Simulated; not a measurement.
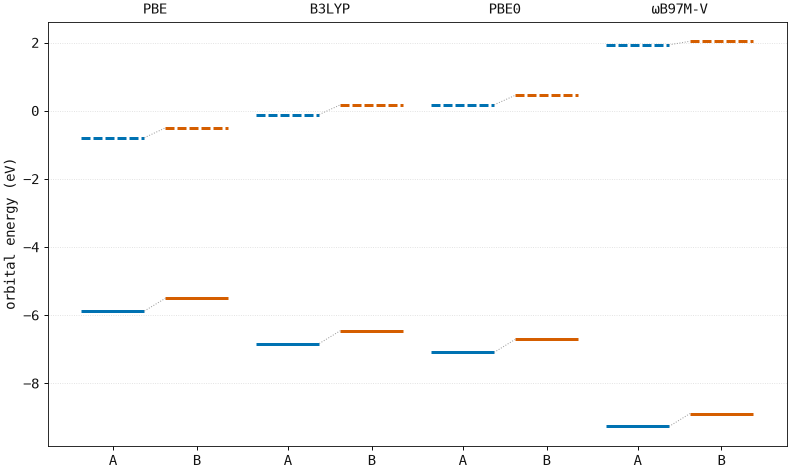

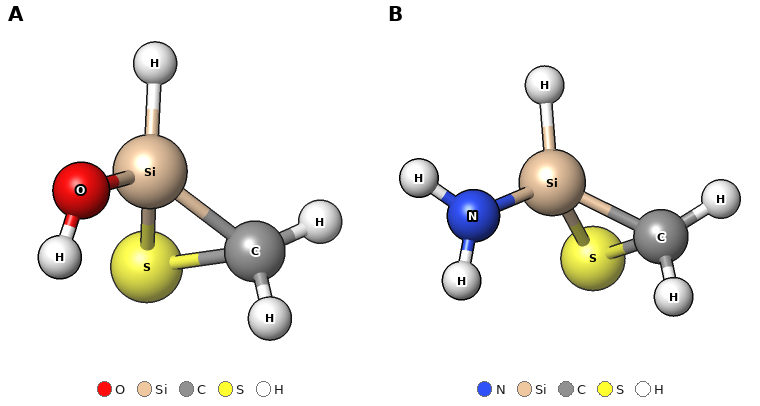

One change: A, CH₄OSSi (SMILES O[Si@H]1CS1), becomes B, CH₅NSSi (SMILES N[Si@H]1CS1). OH on Si is replaced by NH₂. HOMO (solid) and LUMO (dashed) computed in def2-TZVPP at PBE0-D4/def2-TZVP geometries, both minima by their frequencies, gas phase. Empty levels above zero depend strongly on the basis.

What does the change do to HOMO and LUMO?

PBE: the HOMO rises by 0.37 eV, the LUMO rises by 0.29 eV, and the separation goes from 5.09 to 5.00 eV. B3LYP: the HOMO rises by 0.37 eV, the LUMO rises by 0.28 eV, and the separation goes from 6.72 to 6.63 eV. PBE0: the HOMO rises by 0.38 eV, the LUMO rises by 0.28 eV, and the separation goes from 7.26 to 7.16 eV. ωB97M-V: the HOMO rises by 0.38 eV, the LUMO rises by 0.11 eV, and the separation goes from 11.20 to 10.93 eV.

Do the functionals agree on the effect?

They agree on the direction for both levels; the HOMO shift lies between 0.37 and 0.38 eV and the LUMO shift between 0.11 and 0.29 eV, while the separations themselves differ by up to 6.1 eV between functionals.
